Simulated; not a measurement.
**Stack of 1T-FeClI under MoSi2As4, upper layer turned by 180° in a perpendicular field**

Wanted: the out-of-plane response of the stack of 1T-FeClI under MoSi2As4, upper layer turned by 180°. A positive field points along +c.

Main program and level: unnamed code; plane-wave DFT, PBE-D3(BJ), built-in PAW.

**1. The structure**

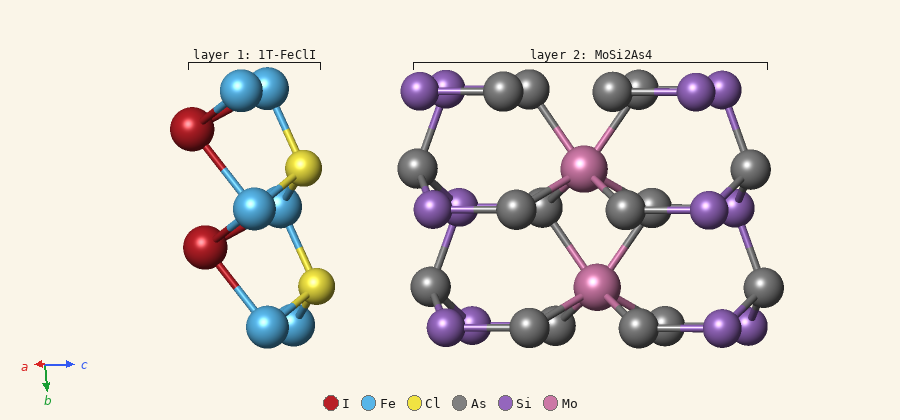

Start, viewed from the side, with the c axis across the page; iodine red, iron blue, chlorine yellow, arsenic grey, silicon purple, molybdenum pink. 1×2×1 cells are drawn. Some periodic images of atoms are drawn too.

The cell holds 10 atoms: 1 I, 1 Fe, 1 Cl, 4 As, 2 Si and 1 Mo. Cell: a = 3.617 Å, b = 3.617 Å, c = 60.190 Å, α = 90.0°, β = 90.0°, γ = 120.0°. Regions: layer 1: 1T-FeClI, 3 atoms (1 I, 1 Fe and 1 Cl); layer 2: MoSi2As4, 7 atoms (4 As, 2 Si and 1 Mo). Vacuum lies along c.

Structure file:

```cif
data_structure
_symmetry_space_group_name_H-M 'P 1'
_symmetry_Int_Tables_number 1
_cell_length_a 3.6170
_cell_length_b 3.6170
_cell_length_c 60.1896
_cell_angle_alpha 90.000
_cell_angle_beta 90.000
_cell_angle_gamma 120.000
_cell_volume 681.94
loop_
_atom_site_label
_atom_site_type_symbol
_atom_site_fract_x
_atom_site_fract_y
_atom_site_fract_z
_atom_site_occupancy
I1 I 0.66667 0.33333 0.37880 1
Fe2 Fe 0.00000 0.00000 0.40644 1
Cl3 Cl 0.33333 0.66667 0.42249 1
As4 As 0.33333 0.66667 0.47316 1
Si5 Si 0.00000 0.00000 0.48582 1
As6 As 0.00000 0.00000 0.52287 1
Mo7 Mo 0.33333 0.66667 0.54718 1
As8 As 0.00000 0.00000 0.57149 1
Si9 Si 0.00000 0.00000 0.60854 1
As10 As 0.33333 0.66667 0.62120 1
```

**2. Relaxation**

The starting cell is a guess, so the in-plane lattice and the atoms are relaxed first, with the slab cut off from its images along the normal.

File input.yaml:

```yaml
crystal:
  lattice:
    - [3.616991, 0.0, 0.0]
    - [-1.8084955, 3.1324060913, 0.0]
    - [0.0, 0.0, 60.189645987]
  atoms:
    - { symbol: I, position: [0.6666666667, 0.3333333333, 0.3788026932] }
    - { symbol: Fe, position: [0.0, 0.0, 0.4064408447], spin: 4.0 }
    - { symbol: Cl, position: [0.3333333333, 0.6666666667, 0.4224876908] }
    - { symbol: As, position: [0.3333333333, 0.6666666667, 0.473160858] }
    - { symbol: Si, position: [0.0, 0.0, 0.4858203631] }
    - { symbol: As, position: [0.0, 0.0, 0.5228699248] }
    - { symbol: Mo, position: [0.3333333333, 0.6666666667, 0.5471790824] }
    - { symbol: As, position: [0.0, 0.0, 0.5714882401] }
    - { symbol: Si, position: [0.0, 0.0, 0.6085378018] }
    - { symbol: As, position: [0.3333333333, 0.6666666667, 0.6211973068] }
  periodic: [true, true, false]
magnetization:
  spin_polarized: true
kpoints:
  mp_grid: { grid: [12, 12, 1] }
hamiltonian:
  xc: pbe
  dispersion: d3bj
scf:
  occupations: { method: fermi_dirac, width: 0.05 }
  convergence: { dr2_threshold: 1.0e-09 }
relax:
  f_tol: 0.004
  max_steps: 90
  cell: {}
output:
  write_potential: true
  write_density: true
  volumetric_format: npy
```

On the command line:

```console
dft run input.yaml --threads 4 --pin off --max-ram 12288MiB --backend cpu --events-out ev --progress --plain --runs-dir out
```

Numbers of over 12 decimals in the logs are rounded to 6 here.

The program printed:

```text
Warning: relax.cell: scf.convergence.dr2_threshold = 1e-9 eV is looser than the 1.65384744838e-10 eV advised for a relaxation that steers and ends on the stress (1e-10 eV for each atom of the cell: 10, times the square of relax.cell.stress_2d_tol = 0.05 N/m over 24.6 Å (the atoms' height at the walk's start and 5 Å past either face), 2.033e-2 GPa, over a crystal's default 0.05). What an SCF threshold leaves in a stress goes as its square root, and in the free energy as the threshold itself, and one threshold admits the most on a small cell: [figures from the program's tests cut] Set scf.convergence.dr2_threshold to 1.65384744838e-10 eV or tighter. [rest of the remark cut]
Engine: dft, aarch64-unknown-linux-gnu
Pseudopotentials: kind: paw
Pseudopotential: I, paw, valence charge 17, recommended cutoff 420 eV (normal), I.paw
Pseudopotential: Fe, paw, valence charge 16, recommended cutoff 420 eV (normal), Fe.paw
Pseudopotential: Cl, paw, valence charge 7, recommended cutoff 420 eV (normal), Cl.paw
Pseudopotential: As, paw, valence charge 15, recommended cutoff 420 eV (normal), As.paw
Pseudopotential: Si, paw, valence charge 4, recommended cutoff 420 eV (normal), Si.paw
Pseudopotential: Mo, paw, valence charge 14, recommended cutoff 420 eV (normal), Mo.paw
Functional definition: PBE
  parameter kappa = 0.804
  parameter beta = 0.066725
  exchange = pbe_x(kappa = kappa, mu = beta*pi^2/3)
  correlation = pbe_c(beta = beta)
Crystal: 10 atoms, lattice volume = 681.942 Å³
Basis set: ecut = 420 eV, 13113 PW (Γ), exchange–correlation on 50×50×810 points (8 copies of the dense FFT grid, shifted against one another)
Bands: 76, of which v1, the nominal top of the filled ones, is band 61 counted from 1 (60 counted from 0)
Symmetry: 6 space group operations
Space group: P3m1 (ITA 156), of the structure as read, at distance tolerance 8.8e-5 Å
Magnetic group: BNS 156.49 (UNI 1279), of the structure as read, at distance tolerance 8.8e-5 Å
k-points: 19 of 144 (time reversal used)
Non-local potential: I, projectors of the file, l = 0: 2, l = 1: 2, l = 2: 2, l = 3: 2
Non-local potential: Fe, projectors of the file, l = 0: 3, l = 1: 2, l = 2: 3, l = 3: 1
Non-local potential: Cl, projectors of the file, l = 0: 2, l = 1: 2, l = 2: 2
Non-local potential: As, projectors of the file, l = 0: 2, l = 1: 2, l = 2: 3, l = 3: 1
Non-local potential: Si, projectors of the file, l = 0: 2, l = 1: 2, l = 2: 2
Non-local potential: Mo, projectors of the file, l = 0: 3, l = 1: 2, l = 2: 2, l = 3: 1
PAW form: soft (Blöchl's): semilocal exchange-correlation on the pseudo side does not see the compensation charge
PAW one-centre angular grid: I, 590 points (default); XC on 64 Gauss nodes
PAW one-centre angular grid: Fe, 590 points (default); XC on 64 Gauss nodes
PAW one-centre angular grid: Cl, 110 points (default); XC on 64 Gauss nodes
PAW one-centre angular grid: As, 590 points (default); XC on 64 Gauss nodes
PAW one-centre angular grid: Si, 110 points (default); XC on 64 Gauss nodes
PAW one-centre angular grid: Mo, 590 points (default); XC on 64 Gauss nodes
Initial density: superposition of atomic densities (neutral atoms: chi_scale 0, normalization atom)
Starting moments: Σ|m| = 4 μB on 1 of 10 sites
Initial wavefunctions: pseudopotential atomic-orbital guess
Functional: x = pbe(κ = 0.804, μ = 0.219515), c = pbe(β = 0.066725)
SCF iter   1: F=—  HF=-38728.855370 eV  |F-HF|=—  |Δ(HF+E_count)|=         —  Δρ=1.36e-2 (↑1.35e-2 ↓1.36e-2)  dr2=9.39e0  dr2_m=4.60e-2  M=4.161 μB ∫|m|=4.174 μB  β_m=0.30  ethr=3.10e-3  ⟨swp⟩=13.6  Hψ=17530  notcnv=0  defer=36
Mixer restart at iter 1: flushing history
preconditioner: auto → LDOS  [metal: Δε(μ)=0.025 eV  Ē_g=9.148 eV  σ=0.050 eV  W_gap=0.12  n_scr=80 (ndim 8)  ℏωp=10.6 eV  f_vac=0.692  D(μ)=4.61/eV (n_scr^D=20)]
spin=Collinear: LDOS preconditioning applied to the charge; magnetization (m = ρ↑ − ρ↓) channel mixes plain (no charge-response kernel on spin).
SCF iter   2: F=—  HF=-38727.921049 eV  |F-HF|=—  |Δ(HF+E_count)|=   9.34e-1  Δρ=7.39e-3 (↑7.39e-3 ↓7.32e-3)  dr2=2.86e0  dr2_m=2.83e-2  M=4.102 μB ∫|m|=4.116 μB  β_m=0.36  ethr=3.10e-3  ⟨swp⟩=3.6  Hψ=5276  notcnv=0  defer=201
SCF iter   3: F=—  HF=-38727.941969 eV  |F-HF|=—  |Δ(HF+E_count)|=   2.09e-2  Δρ=5.27e-3 (↑5.27e-3 ↓4.38e-3)  dr2=1.07e0  dr2_m=3.11e-2  M=4.031 μB ∫|m|=4.048 μB  β_m=0.56  ethr=2.35e-3  ⟨swp⟩=2.2  Hψ=3596  notcnv=0  defer=201
SCF iter   4: F=—  HF=-38728.050313 eV  |F-HF|=—  |Δ(HF+E_count)|=   1.08e-1  Δρ=3.22e-3 (↑3.22e-3 ↓2.15e-3)  dr2=1.16e-1  dr2_m=3.52e-2  M=3.890 μB ∫|m|=3.916 μB  β_m=0.67  ethr=8.77e-4  ⟨swp⟩=3.2  Hψ=4998  notcnv=0  defer=213
SCF iter   5: F=—  HF=-38728.116067 eV  |F-HF|=—  |Δ(HF+E_count)|=         —  Δρ=2.54e-3 (↑1.45e-3 ↓2.54e-3)  dr2=2.64e-1  dr2_m=1.82e-2  M=3.789 μB ∫|m|=3.820 μB  β_m=0.67  ethr=9.52e-5  ⟨swp⟩=4.1  Hψ=6142  notcnv=0  defer=217
SCF iter   6: F=—  HF=-38728.133056 eV  |F-HF|=—  |Δ(HF+E_count)|=   1.70e-2  Δρ=1.32e-3 (↑1.25e-3 ↓1.32e-3)  dr2=5.89e-1  dr2_m=2.11e-4  M=3.768 μB ∫|m|=3.802 μB  β_m=0.50  ethr=9.52e-5  ⟨swp⟩=4.5  Hψ=5969  notcnv=0  defer=214
SCF iter   7: F=—  HF=-38728.091280 eV  |F-HF|=—  |Δ(HF+E_count)|=   4.18e-2  Δρ=5.24e-4 (↑4.90e-4 ↓5.24e-4)  dr2=9.37e-2  dr2_m=1.02e-4  M=3.778 μB ∫|m|=3.812 μB  β_m=0.57  ethr=9.52e-5  ⟨swp⟩=3.3  Hψ=4789  notcnv=0  defer=235
SCF iter   8: F=—  HF=-38728.085540 eV  |F-HF|=—  |Δ(HF+E_count)|=   5.74e-3  Δρ=3.27e-4 (↑1.83e-4 ↓3.27e-4)  dr2=1.79e-2  dr2_m=1.04e-4  M=3.776 μB ∫|m|=3.810 μB  β_m=0.45  ethr=7.68e-5  ⟨swp⟩=2.1  Hψ=4111  notcnv=0  defer=235
SCF iter   9: F=—  HF=-38728.084519 eV  |F-HF|=—  |Δ(HF+E_count)|=   1.02e-3  Δρ=1.38e-4 (↑8.91e-5 ↓1.38e-4)  dr2=4.51e-3  dr2_m=1.41e-5  M=3.775 μB ∫|m|=3.808 μB  β_m=0.42  ethr=1.47e-5  ⟨swp⟩=2.2  Hψ=4019  notcnv=0  defer=236
SCF iter  10: F=—  HF=-38728.084454 eV  |F-HF|=—  |Δ(HF+E_count)|=   6.50e-5  Δρ=7.00e-5 (↑7.00e-5 ↓6.61e-5)  dr2=1.30e-3  dr2_m=8.99e-6  M=3.775 μB ∫|m|=3.808 μB  β_m=0.41  ethr=3.70e-6  ⟨swp⟩=2.0  Hψ=3724  notcnv=0  defer=236
SCF iter  11: F=—  HF=-38728.084476 eV  |F-HF|=—  |Δ(HF+E_count)|=   2.22e-5  Δρ=1.80e-5 (↑1.74e-5 ↓1.80e-5)  dr2=2.08e-5  dr2_m=1.00e-6  M=3.774 μB ∫|m|=3.807 μB  β_m=0.46  ethr=1.06e-6  ⟨swp⟩=2.0  Hψ=3636  notcnv=0  defer=237
SCF iter  12: F=—  HF=-38728.084426 eV  |F-HF|=—  |Δ(HF+E_count)|=   4.99e-5  Δρ=9.90e-6 (↑7.30e-6 ↓9.90e-6)  dr2=2.01e-6  dr2_m=2.19e-7  M=3.774 μB ∫|m|=3.807 μB  β_m=0.48  ethr=1.71e-8  ⟨swp⟩=3.4  Hψ=5081  notcnv=0  defer=237
[...]
spin=Collinear: LDOS preconditioning applied to the charge; magnetization (m = ρ↑ − ρ↓) channel mixes plain (no charge-response kernel on spin).
SCF iter   2: F=—  HF=-38730.234448 eV  |F-HF|=—  |Δ(HF+E_count)|=   2.24e-4  Δρ=4.12e-6 (↑4.12e-6 ↓2.44e-6)  dr2=2.26e-7  dr2_m=5.99e-9  M=3.939 μB ∫|m|=3.979 μB  β_m=0.49  ethr=1.90e-10  ⟨swp⟩=5.3  Hψ=9568  notcnv=0
SCF iter   3: F=—  HF=-38730.234448 eV  |F-HF|=—  |Δ(HF+E_count)|=   7.35e-8  Δρ=1.74e-6 (↑1.74e-6 ↓8.69e-7)  dr2=8.44e-8  dr2_m=3.07e-9  M=3.939 μB ∫|m|=3.979 μB  β_m=0.55  ethr=1.85e-10  ⟨swp⟩=2.6  Hψ=4560  notcnv=0
SCF iter   4: F=—  HF=-38730.234448 eV  |F-HF|=—  |Δ(HF+E_count)|=   6.16e-8  Δρ=8.48e-7 (↑8.23e-7 ↓8.48e-7)  dr2=2.35e-7  dr2_m=1.04e-9  M=3.939 μB ∫|m|=3.979 μB  β_m=0.55  ethr=6.92e-11  ⟨swp⟩=3.0  Hψ=4327  notcnv=0
SCF iter   5: F=—  HF=-38730.234448 eV  |F-HF|=—  |Δ(HF+E_count)|=   3.04e-8  Δρ=4.10e-7 (↑4.10e-7 ↓3.76e-7)  dr2=2.35e-8  dr2_m=1.01e-10  M=3.939 μB ∫|m|=3.979 μB  β_m=0.55  ethr=6.92e-11  ⟨swp⟩=2.2  Hψ=3815  notcnv=0
SCF iter   6: F=—  HF=-38730.234448 eV  |F-HF|=—  |Δ(HF+E_count)|=   1.15e-8  Δρ=2.10e-7 (↑2.07e-7 ↓2.10e-7)  dr2=6.77e-9  dr2_m=4.21e-12  M=3.939 μB ∫|m|=3.979 μB  β_m=0.45  ethr=1.93e-11  ⟨swp⟩=3.0  Hψ=4469  notcnv=0
SCF iter   7: F=—  HF=-38730.234448 eV  |F-HF|=—  |Δ(HF+E_count)|=   2.53e-9  Δρ=1.06e-7 (↑1.06e-7 ↓8.45e-8)  dr2=2.05e-10  dr2_m=3.19e-12  M=3.939 μB ∫|m|=3.979 μB  β_m=0.41  ethr=5.55e-12  ⟨swp⟩=2.8  Hψ=4055  notcnv=0
SCF iter   8: F=-38730.234448 eV  HF=-38730.234448 eV  |F-HF|=8.29e-10  |Δ(HF+E_count)|=   1.82e-9  Δρ=1.74e-7 (↑7.22e-8 ↓1.74e-7)  dr2=8.54e-10  dr2_m=7.99e-11  M=3.939 μB ∫|m|=3.979 μB  ethr=1.00e-12  ⟨swp⟩=12.6  Hψ=19772  notcnv=0
WARN: dispersion: an atom stands within reach of a switch of its C6 between two reference coordination numbers of its element: through that C6 alone, e_disp changes by 0.025 eV or more while the distances to its neighbours run over a stretch of 0.05 Å that contains this geometry (sites counted from 0 in the run's list of atoms or, in a supercell that it derives, in that cell's: here a list of 10) — site 1 (Fe): coordination number 5.323 (about 5.04 to 5.60 with every neighbour 0.05 Å farther or nearer), switch near 5.393 between the references 1.648 (weight 0.98) and 9.138 (weight 0.02), e_disp changing by some 0.14 eV. [rest of the remark cut]
SCF 18 converged in 8 iterations: F = -38730.234448 eV  dr2 = 8.54e-10
relax step  18: F+E_penalty+E_count = -38730.23444844 eV  Δ(F+E_penalty+E_count) = +3.278e-4 eV  max|allowed force component| = 3.261e-3 eV/Å  Δτ_max = 0.0000 Å  P = -0.024 N/m  Ω = 675.311 Å³  fix = [c, alpha, beta]  reactions: c -0.000 N/m  stress off target by 2.41e-2 N/m on what of the cell is left free  SCF on the basis re-selected at this cell (its energy is not comparable with the rows above)  (8 SCF iters)
basis re-selected at this cell: Δ(F+E_penalty+E_count) = +3.278e-4 eV, ΔP = -0.004 N/m vs the last step (what re-selecting the basis moved, of the pressure what is left beyond the Pulay correction that the steps carried, after the strain that the cell walked since its last selection, with what the two solves' SCF thresholds leave and, on support functions, any second-order correction that the steps lacked; it is no m [...]
WARN: The output density's exchange-correlation potential varies sharply where the density is thin. Do not read a vacuum level from v_tot or v_xc, or from such a field of the output density. On a cell that repeats whose density bears no net charge and no dipole along the vacuum's axis use v_es (v_loc + v_h of the components); under efield.dipole_correction with no amplitude use v_es + v_field, which holds any externa [...]
SCF converged after 8 iterations
Magnetization: 3.9387 μB (62.9694 up, 59.0306 down)
Absolute magnetization: 3.9798 μB (∫|ρ↑−ρ↓|, with the PAW one-centre terms)
Spin contamination: 0.0316 ħ² per cell (⟨S²⟩ above its minimum at these occupations)
Per-site moments (μB) at R_I (Å): [(0.187523, 1.135129), (3.353465, 1.026721), (0.136344, 1.026721), (0.00134608, 0.972320), (0.000683062, 0.967958), (0.000569029, 0.967958), (0.00158578, 1.053787), (-3.312368369962578e-5, 0.967563), (-1.2204983774817537e-5, 0.967563), (-3.9897358406050345e-6, 0.972796)]
Free energy (F): -38730.234448 eV
Harris-Foulkes:  -38730.234448 eV  (|F-HF|=8.29e-10)
Internal energy: -38730.213643 eV  (E = F + TS)
E sigma→0 (E₀):  -38730.224046 eV
Entropy (-TS):   -0.020805 eV (-2.081 meV/atom)
Fermi energy:    -4.689350 eV
--- Per-component energies (eV) ---
  E_band       = -3552.221573
  E_kinetic    = 1628.924771
  E_local      = -1036151.803100  (includes V_loc(G=0)·N_el)
  E_nonlocal   = -2318.307789
  E_hartree    = 517134.633377
  E_xc         = -960.982607
  E_vxc        = -1038.174202  (∫ρ·V_xc dr)
  E_paw        = -18415.587730  (= ΣΔE_a)
  E_vpaw       = 57.870673  (= ΣTr[D̂ρ^β])
  E_aug_tail   = 0.001019  (compensation charges beyond the density's cutoff)
  E_ewald      = 500356.338363
  E_disp       = -3.429947  (pairwise vdW)
  E_smearing   = -0.020805  (= −TS)
  E_closure    = 0.000000  (closes the sum)
  Σ components = -38730.234448   (vs F -38730.234448, Δ=0.00e0)
--- Forces (eV/Å), atoms counted from 1 ---
  atom   1  I      0.00000000    -0.00000000    -0.00106192
  atom   2  Fe     0.00000000     0.00000000     0.00326101
  atom   3  Cl     0.00000000     0.00000000    -0.00225687
  atom   4  As     0.00000000     0.00000000    -0.00313433
  atom   5  Si     0.00000000     0.00000000     0.00224397
  atom   6  As     0.00000000     0.00000000     0.00095349
  atom   7  Mo     0.00000000     0.00000000    -0.00081880
  atom   8  As     0.00000000     0.00000000    -0.00010040
  atom   9  Si     0.00000000     0.00000000     0.00141541
  atom  10  As     0.00000000     0.00000000    -0.00050473
  max |Σ_I F_I| component: 3.17e-6 eV/Å
--- 2D stress c σ (N/m, compression-positive) ---
       -0.024133      -0.000000      -0.000000
       -0.000000      -0.024133      -0.000000
       -0.000000      -0.000000      -0.000000
  P = ½ c Tr σ = -0.0241 N/m
--- Band table (eV; the first three rows and the last of 38) ---
  k-point 0 ↑: bands = [... 57 lower, -5.2531, -5.1875, -5.1875, -4.8129, -4.6348, -4.6348, -2.0835, -2.0615, ... 11 higher]
  k-point 1 ↑: bands = [... 57 lower, -5.4488, -5.4487, -5.3681, -5.0917, -4.8179, -4.7284, -2.3090, -2.1642, ... 11 higher]
  k-point 2 ↑: bands = [... 57 lower, -5.9392, -5.8689, -5.7603, -5.5508, -4.9973, -4.9454, -2.7340, -2.6800, ... 11 higher]
  k-point 18 ↓: bands = [... 57 lower, -4.7774, -4.5673, -4.4962, -4.3403, -4.0096, -3.6153, -3.5607, -3.1772, ... 11 higher]
  the weakly bound empty levels are not read free of the cell's end (no_gap_told)
--- Relaxed structure (17 steps of the walk, 15 accepted, 1 SCFs on fresh bases) ---
  F+E_penalty+E_count = -38730.23444844 eV   max|allowed force component| = 3.261e-3 eV/Å   (the final SCF, on the basis selected at the relaxed cell)
  cell:  # Å, volume = 675.3111 Å³
    - [3.599364, 0, 0]
    - [-1.799682, 3.117140, 0]
    - [0, 0, 60.189645987]
  atoms:
    - { symbol: I, position: [0.666667, 0.333333, 0.358898] }
    - { symbol: Fe, position: [-2.904465537636419e-17, -3.1456319030184456e-17, 0.388869] }
    - { symbol: Cl, position: [0.333333, 0.666667, 0.411629] }
    - { symbol: As, position: [0.333333, 0.666667, 0.471910] }
    - { symbol: Si, position: [-1.76896802306356e-18, -3.1456319030184456e-17, 0.490393] }
    - { symbol: As, position: [6.162913597559561e-19, -3.1456319030184456e-17, 0.529380] }
    - { symbol: Mo, position: [0.333333, 0.666667, 0.554096] }
    - { symbol: As, position: [1.581728282138192e-18, -3.1456319030184456e-17, 0.578782] }
    - { symbol: Si, position: [3.947416329494917e-18, -3.1456319030184456e-17, 0.617752] }
    - { symbol: As, position: [0.333333, 0.666667, 0.636276] }
```

It took 30 min on 4 threads of Arm Neoverse V2, shared host; peak memory 2.6 GiB.

The steps of the relaxation:

```tsv
step	energy less that of the first step (eV)	largest force component (eV/Å)	volume (Å³)
1	0.0000	3.2307	681.94
2	-1.0505	1.4619	685.11
3	-1.4547	0.8137	686.38
4	-1.7201	0.4855	685.69
5	-1.8867	0.1915	680.89
6	-2.0211	3.2217	677.12
7	-1.7709	1.7101	689.77
8	-2.0168	1.0508	683.60
9	-2.0884	0.6509	680.00
10	-2.1197	0.5082	679.17
11	-2.1438	0.2816	673.90
12	-2.1452	0.2621	673.51
13	-2.1483	0.1403	674.57
14	-2.1495	0.1410	676.11
15	-2.1500	0.0929	675.88
16	-2.1503	0.0109	675.49
17	-2.1503	0.0033	675.31
18*	-2.1500	0.0033	675.31
```

Relaxation steps marked * repeat the geometry before them on a plane-wave basis chosen anew for their cell, so energy and pressure can jump there. Relaxation steps 7, 8 were tried and not accepted.

Forces are held to the 6 operations that the run works with; a distortion that breaks them can't arise in this run.

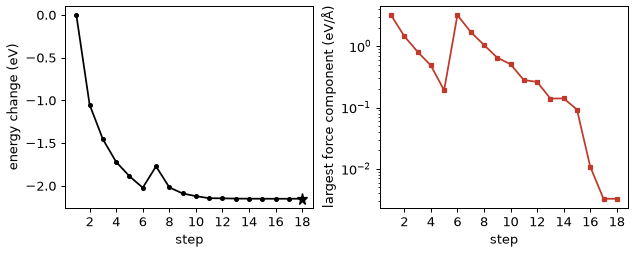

Energy and largest force along the relaxation. Stars mark steps on a basis chosen anew.

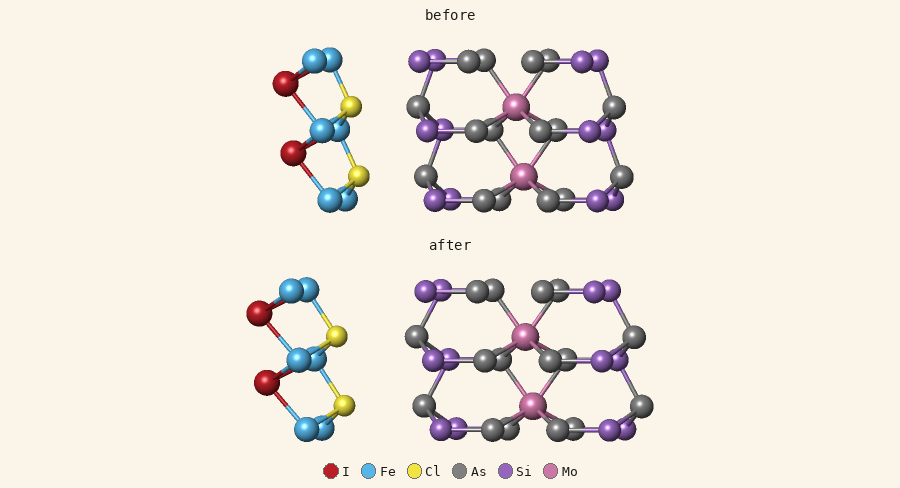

The structure before and after the relaxation, drawn at the same scale.

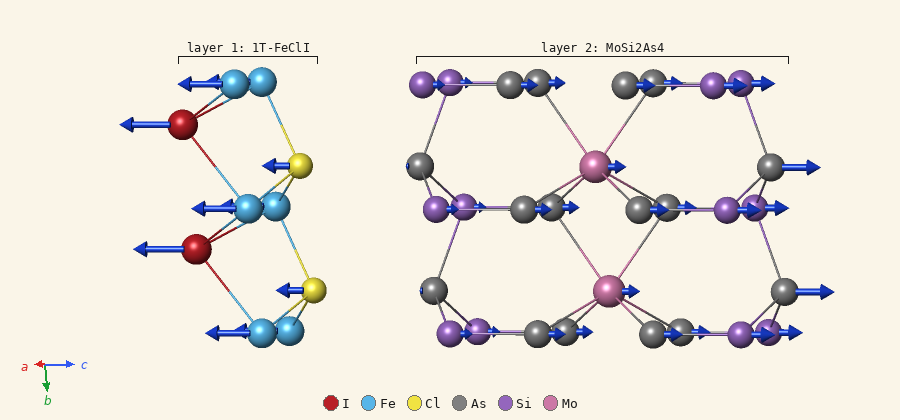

Displacements in the relaxation, exaggerated, measured against the changing cell; the longest in the cell stands for 1.20 Å. 1×2×1 cells are drawn. Some periodic images of atoms are drawn too.

```tsv
cell as run	before	after	change
a (Å)	3.617	3.599	-0.5 %
b (Å)	3.617	3.599	-0.5 %
```

The atoms that moved most (Å, along periodic axes as changes of fractional coordinates times the final cell, across vacuum about the mean position):

```tsv
atom	dx	dy	dz	length
I1	0.000	0.000	-1.198	1.198
Fe2	0.000	0.000	-1.058	1.058
As10	0.000	0.000	0.908	0.908
Cl3	0.000	0.000	-0.654	0.654
Si9	0.000	0.000	0.555	0.555
As8	0.000	0.000	0.439	0.439
Mo7	0.000	0.000	0.416	0.416
As6	0.000	0.000	0.392	0.392
```

This step gave:

```
energy at zero smearing : -38730.2240 eV
total moment            : 3.939 μB
```

(Part 1 of 4 ends here.)

[Logs are printed without paths, hosts, clocks, repeated set-up lines and the standing remarks that a program may print on its own settings, such as how far it seeks lower states.]

[Hosts, paths, dates, database ids (printed as entryN), source tags and the programs' standing remarks are cut or masked in the printed files.]

[Maps of the electrostatic potential energy from the program leave out the sawtooth potential of an applied field or a dipole correction, so their vacuum need not be flat; planar profiles and work functions include it.]
